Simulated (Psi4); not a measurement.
## Interaction calculation of C2H5ClNSi (charge −1) (part 1 of 3)

System: C2H5ClNSi, charge −1.
Method: SAPT(DFT)/jun-cc-pVDZ, RHF (Psi4 1.11).

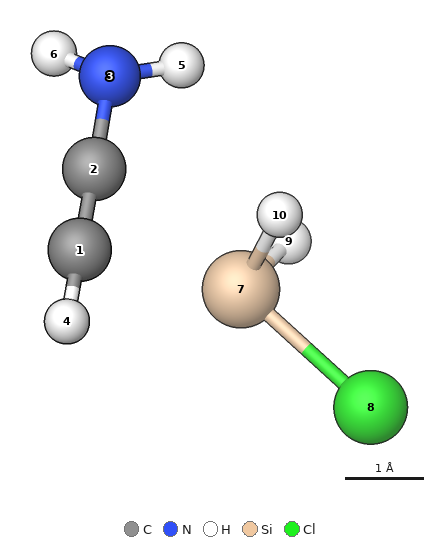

Figure 1. The structure as given in the input (ball-and-stick view, seen at a tilt; atoms are numbered from 1 in the order of the input).

**The input (input.dat)**
```
memory 1.6 GB

molecule dimer {
  0 1
  C     -1.175720    -0.467020    -0.699300
  C     -0.190120    -0.142320    -0.093000
  N      0.916580     0.157980     0.607300
  H     -2.047420    -0.749720    -1.237100
  H      1.721180     0.401180     0.049300
  H      0.775480     0.799880     1.372800
  --
  -1 1
  Si     0.714530     3.227670    -2.336220
  Cl     0.695960     3.034040    -4.617760
  H      1.827490     4.220430    -2.293800
  H      1.509530     1.984940    -2.109300
  symmetry c1
  no_reorient
  no_com
}

set {
  basis                 jun-cc-pVDZ
  scf_type              df
  freeze_core           true
  sapt_dft_functional   pbe0
  sapt_dft_grac_shift_a 0.1
  sapt_dft_grac_shift_b 0.1
}

energy("sapt(dft)")
```

Machine: 1 thread of Intel Xeon @ 2.60GHz (Ice Lake), 24 GiB of memory available, shared host.

Run as:
```bash
psi4 -i input.dat -o output.dat -n 1
```

**Output**
```
Psi4 1.11 release

         ---------------------------------------------------------
                            SAPT(DFT) Procedure

         ---------------------------------------------------------

Warning! The default value of SAPT_DFT_EXCH_DISP_SCALE_SCHEME has changed from DISP to FIXED. Please be careful comparing results with earlier versions.

  ==> Algorithm <==

   SAPT DFT Functional             PBE0
   Monomer A GRAC Shift        0.100000
   Monomer B GRAC Shift        0.100000
   Delta HF                        True
   JK Algorithm                      DF

   Required computations:
     HF   (Dimer)
     HF   (Monomer A)
     HF   (Monomer B)
     DFT  (Monomer A)
     DFT  (Monomer B)

   => Loading Basis Set <=

    Name: JUN-CC-PVDZ
    Role: ORBITAL
    Keyword: BASIS

         ---------------------------------------------------------
                         SAPT(DFT): delta HF Dimer
         ---------------------------------------------------------
                                   SCF
                              RHF Reference
                        1 Threads,   1525 MiB Core
         ---------------------------------------------------------

  ==> Geometry <==

    Molecular point group: c1
    Full point group: C1

    Geometry (in Angstrom), charge = -1, multiplicity = 1:

       Center              X                  Y                   Z               Mass
    ------------   -----------------  -----------------  -----------------  -----------------
         C           -1.175720000000    -0.467020000000    -0.699300000000    12.000000000000
         C           -0.190120000000    -0.142320000000    -0.093000000000    12.000000000000
         N            0.916580000000     0.157980000000     0.607300000000    14.003074004430
         H           -2.047420000000    -0.749720000000    -1.237100000000     1.007825032230
         H            1.721180000000     0.401180000000     0.049300000000     1.007825032230
         H            0.775480000000     0.799880000000     1.372800000000     1.007825032230
         SI           0.714530000000     3.227670000000    -2.336220000000    27.976926534650
         CL           0.695960000000     3.034040000000    -4.617760000000    34.968852682000
         H            1.827490000000     4.220430000000    -2.293800000000     1.007825032230
         H            1.509530000000     1.984940000000    -2.109300000000     1.007825032230

  Running in c1 symmetry.

  Rotational constants: A =      0.16529  B =      0.01086  C =      0.01042 [cm^-1]
  Rotational constants: A =   4955.15917  B =    325.70679  C =    312.24458 [MHz]
  Nuclear repulsion =  209.120723767230658

  Charge       = -1
  Multiplicity = 1
  Electrons    = 56
  Nalpha       = 28
  Nbeta        = 28

  ==> Algorithm <==

  SCF Algorithm Type is DF.
  DIIS enabled.
  MOM disabled.
  Fractional occupation disabled.
  Guess Type is SAD.
  Energy threshold   = 1.00e-08
  Density threshold  = 1.00e-08
  Integral threshold = 1.00e-12

  ==> Primary Basis <==

  Basis Set: JUN-CC-PVDZ
    Blend: JUN-CC-PVDZ
    Number of shells: 59
    Number of basis functions: 123
    Number of Cartesian functions: 128
    Spherical Harmonics?: true
    Max angular momentum: 2

   => Loading Basis Set <=

    Name: (JUN-CC-PVDZ AUX)
    Role: JKFIT
    Keyword: DF_BASIS_SCF

  ==> Integral Setup <==

  DFHelper Memory: AOs need 0.067 GiB; user supplied 1.118 GiB.
  SCF_SUBTYPE=INCORE selected. In-core MEM_DF algorithm will be used.
  Using in-core AOs.

  ==> MemDFJK: Density-Fitted J/K Matrices <==

    J tasked:                   Yes
    K tasked:                   Yes
    wK tasked:                   No
    Memory [MiB]:              1144
    Algorithm:                 Core
    Schwarz Cutoff:           1E-12
    Mask sparsity (%):       7.0725
    Fitting Condition:        1E-10

   => Auxiliary Basis Set <=

  Basis Set: (JUN-CC-PVDZ AUX)
    Blend: JUN-CC-PVDZ-JKFIT
    Number of shells: 204
    Number of basis functions: 594
    Number of Cartesian functions: 678
    Spherical Harmonics?: true
    Max angular momentum: 3

  Minimum eigenvalue in the overlap matrix is 1.4286518949E-04.
  Reciprocal condition number of the overlap matrix is 1.9934571144E-05.
    Using symmetric orthogonalization.

  ==> Pre-Iterations <==

  SCF Guess: Superposition of Atomic Densities via on-the-fly atomic UHF (no occupation information).

   -------------------------
    Irrep   Nso     Nmo
   -------------------------
     A        123     123
   -------------------------
    Total     123     123
   -------------------------

  ==> Iterations <==

                           Total Energy        Delta E     RMS |[F,P]|

   @DF-RHF iter SAD:  -880.02011206491034   -8.80020e+02   0.00000e+00
   @DF-RHF iter   1:  -881.37489411515253   -1.35478e+00   3.56721e-03 DIIS/ADIIS
   @DF-RHF iter   2:  -881.49012904905680   -1.15235e-01   1.29203e-03 DIIS/ADIIS
   @DF-RHF iter   3:  -881.50388366153584   -1.37546e-02   2.39725e-04 DIIS/ADIIS
   @DF-RHF iter   4:  -881.50497273187580   -1.08907e-03   8.29059e-05 DIIS
   @DF-RHF iter   5:  -881.50505875962108   -8.60277e-05   3.15714e-05 DIIS
   @DF-RHF iter   6:  -881.50507816969639   -1.94101e-05   1.31879e-05 DIIS
   @DF-RHF iter   7:  -881.50508269415559   -4.52446e-06   6.32396e-06 DIIS
   @DF-RHF iter   8:  -881.50508436099460   -1.66684e-06   2.86459e-06 DIIS
   @DF-RHF iter   9:  -881.50508482588521   -4.64891e-07   8.27770e-07 DIIS
   @DF-RHF iter  10:  -881.50508485496664   -2.90814e-08   1.88822e-07 DIIS
   @DF-RHF iter  11:  -881.50508485626040   -1.29376e-09   6.42923e-08 DIIS
   @DF-RHF iter  12:  -881.50508485645958   -1.99179e-10   2.12882e-08 DIIS
   @DF-RHF iter  13:  -881.50508485649050   -3.09228e-11   6.60644e-09 DIIS
  Energy and wave function converged.

  ==> Post-Iterations <==

    Orbital Energies [Eh]
    ---------------------

    Doubly Occupied:

       1A   -104.604051     2A    -68.585232     3A    -15.496352
       4A    -11.166333     5A    -11.114508     6A    -10.330741
       7A     -7.797569     8A     -7.795933     9A     -7.795818
      10A     -5.929158    11A     -4.033663    12A     -4.032643
      13A     -4.031315    14A     -1.129991    15A     -0.895746
      16A     -0.855875    17A     -0.653501    18A     -0.601418
      19A     -0.575101    20A     -0.485307    21A     -0.420516
      22A     -0.294092    23A     -0.284323    24A     -0.283233
      25A     -0.253843    26A     -0.238533    27A     -0.230081
      28A     -0.094635

    Virtual:

      29A      0.151758    30A      0.155832    31A      0.183809
      32A      0.193867    33A      0.199278    34A      0.218690
      35A      0.226526    36A      0.232218    37A      0.238171
      38A      0.250922    39A      0.280369    40A      0.286462
      41A      0.293109    42A      0.302548    43A      0.313179
      44A      0.321696    45A      0.330883    46A      0.339867
      47A      0.349345    48A      0.367182    49A      0.389517
      50A      0.394442    51A      0.406845    52A      0.441917
      53A      0.444585    54A      0.452209    55A      0.488320
      56A      0.504608    57A      0.628722    58A      0.694811
      59A      0.713819    60A      0.730035    61A      0.739484
      62A      0.754568    63A      0.766436    64A      0.809776
      65A      0.839599    66A      0.862321    67A      0.899074
      68A      0.902439    69A      0.920273    70A      0.950384
      71A      1.002809    72A      1.026113    73A      1.058389
      74A      1.106862    75A      1.127522    76A      1.141856
      77A      1.144972    78A      1.172316    79A      1.190703
      80A      1.202989    81A      1.208261    82A      1.215954
      83A      1.243271    84A      1.260419    85A      1.288239
      86A      1.300797    87A      1.317545    88A      1.350649
      89A      1.368098    90A      1.400821    91A      1.410094
      92A      1.426616    93A      1.434276    94A      1.531644
      95A      1.606393    96A      1.655658    97A      1.665506
      98A      1.759113    99A      1.766143   100A      1.791071
     101A      1.820948   102A      1.888051   103A      1.932691
     104A      1.964651   105A      2.024875   106A      2.049490
     107A      2.072208   108A      2.132632   109A      2.325361
     110A      2.422035   111A      2.433201   112A      2.452527
     113A      2.458448   114A      2.579857   115A      2.609235
     116A      2.700086   117A      3.047566   118A      3.053673
     119A      3.132735   120A      3.314183   121A      3.389528
     122A      3.551350   123A      3.785967

    Final Occupation by Irrep:
              A
    DOCC [    28 ]
    NA   [    28 ]
    NB   [    28 ]

  @DF-RHF Final Energy:  -881.50508485649050

   => Energetics <=

    Nuclear Repulsion Energy =            209.1207237672306576
    One-Electron Energy =               -1641.2325905919230991
    Two-Electron Energy =                 550.6067819682019717
    Total Energy =                       -881.5050848564904982

Computation Completed

Properties will be evaluated at   0.000000,   0.000000,   0.000000 [a0]

Properties computed using the SCF density matrix

 Multipole Moments:

 ------------------------------------------------------------------------------------
     Multipole            Electronic (a.u.)      Nuclear  (a.u.)        Total (a.u.)
 ------------------------------------------------------------------------------------

 L = 1.  Multiply by 2.5417464519 to convert [e a0] to [Debye]
 Dipole X            :        -45.7900271           45.0548881           -0.7351390
 Dipole Y            :       -195.8943322          190.6215687           -5.2727635
 Dipole Z            :        225.1373900         -219.0755718            6.0618182
 Magnitude           :                                                    8.0677199

 ------------------------------------------------------------------------------------

	total time  =          2 seconds =       0.03 minutes

   => Loading Basis Set <=

    Name: JUN-CC-PVDZ
    Role: ORBITAL
    Keyword: BASIS

         ---------------------------------------------------------
                       SAPT(DFT): delta HF Monomer A
         ---------------------------------------------------------
                                   SCF
                              RHF Reference
                        1 Threads,   1525 MiB Core
         ---------------------------------------------------------

  ==> Geometry <==

    Molecular point group: c1
    Full point group: C1

    Geometry (in Angstrom), charge = 0, multiplicity = 1:

       Center              X                  Y                   Z               Mass
    ------------   -----------------  -----------------  -----------------  -----------------
         C           -1.175720000000    -0.467020000000    -0.699300000000    12.000000000000
         C           -0.190120000000    -0.142320000000    -0.093000000000    12.000000000000
         N            0.916580000000     0.157980000000     0.607300000000    14.003074004430
         H           -2.047420000000    -0.749720000000    -1.237100000000     1.007825032230
         H            1.721180000000     0.401180000000     0.049300000000     1.007825032230
         H            0.775480000000     0.799880000000     1.372800000000     1.007825032230
      Gh(SI)          0.714530000000     3.227670000000    -2.336220000000    27.976926534650
      Gh(CL)          0.695960000000     3.034040000000    -4.617760000000    34.968852682000
      Gh(H)           1.827490000000     4.220430000000    -2.293800000000     1.007825032230
      Gh(H)           1.509530000000     1.984940000000    -2.109300000000     1.007825032230

  Running in c1 symmetry.

  Rotational constants: A =      0.16529  B =      0.01086  C =      0.01042 [cm^-1]
  Rotational constants: A =   4955.15917  B =    325.70679  C =    312.24458 [MHz]
  Nuclear repulsion =   59.683428471777098

  Charge       = 0
  Multiplicity = 1
  Electrons    = 22
  Nalpha       = 11
  Nbeta        = 11

   => Loading Basis Set <=

    Name: (JUN-CC-PVDZ AUX)
    Role: JKFIT
    Keyword: DF_BASIS_SCF

  Using user-supplied JK object.

Re-using passed JK object instead of rebuilding
  ==> Integral Setup <==

  Minimum eigenvalue in the overlap matrix is 1.4286518949E-04.
  Reciprocal condition number of the overlap matrix is 1.9934571144E-05.
    Using symmetric orthogonalization.

  ==> Iterations <==

                           Total Energy        Delta E     RMS |[F,P]|
```

The Psi4 run behind this (10 atoms in its input) took 83 s on one thread of Intel Xeon at 2.6 GHz (Ice Lake). The machine was shared with other jobs, which can slow a run.
